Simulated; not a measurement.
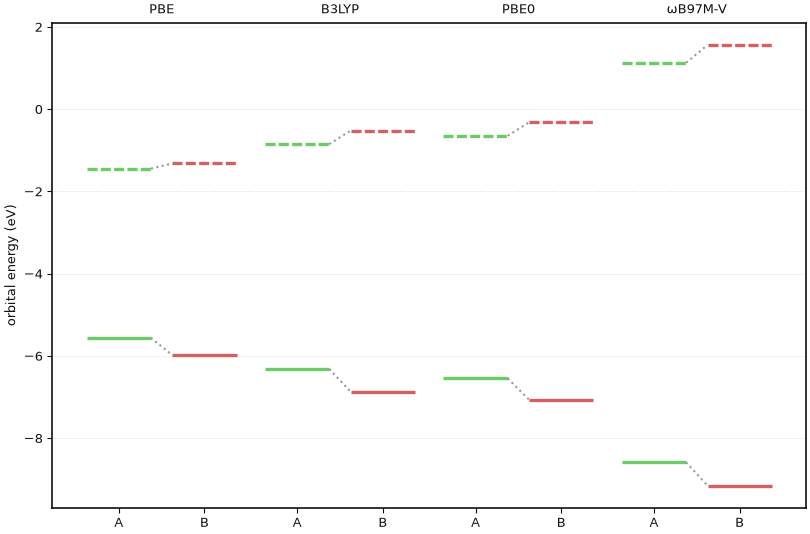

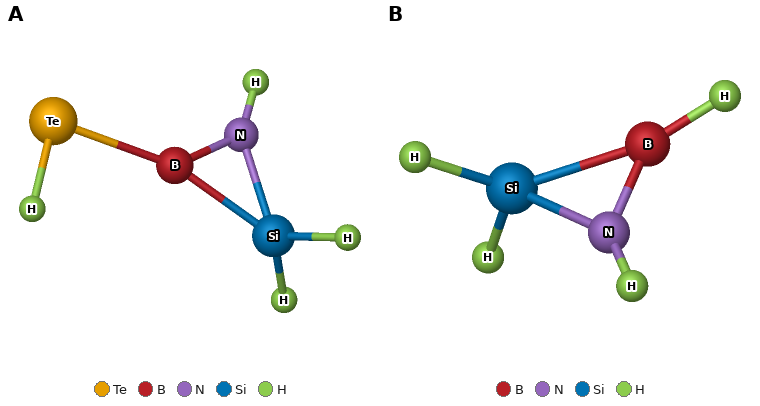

One change: A, BSiNH₄Te (SMILES [TeH]B1N[SiH2]1), becomes B, BSiNH₄ (SMILES B1N[SiH2]1). TeH on B is replaced by H. HOMO (solid) and LUMO (dashed) computed in def2-TZVPP at PBE0-D4/def2-TZVP geometries, both minima by their frequencies, gas phase. Empty levels above zero depend strongly on the basis.

Q: What does the change do to HOMO and LUMO?

A: PBE: the HOMO falls by 0.42 eV, the LUMO rises by 0.13 eV, and the separation goes from 4.11 to 4.66 eV. B3LYP: the HOMO falls by 0.55 eV, the LUMO rises by 0.33 eV, and the separation goes from 5.47 to 6.35 eV. PBE0: the HOMO falls by 0.52 eV, the LUMO rises by 0.33 eV, and the separation goes from 5.90 to 6.75 eV. ωB97M-V: the HOMO falls by 0.57 eV, the LUMO rises by 0.43 eV, and the separation goes from 9.71 to 10.71 eV.

Q: Do the functionals agree on the effect?

A: They agree on the direction for both levels; the HOMO shift lies between −0.57 and −0.42 eV and the LUMO shift between 0.13 and 0.43 eV, while the separations themselves differ by up to 6.1 eV between functionals.

Caveats: core potentials past krypton; spin-orbit coupling is left out, and with Te it can shift these values.
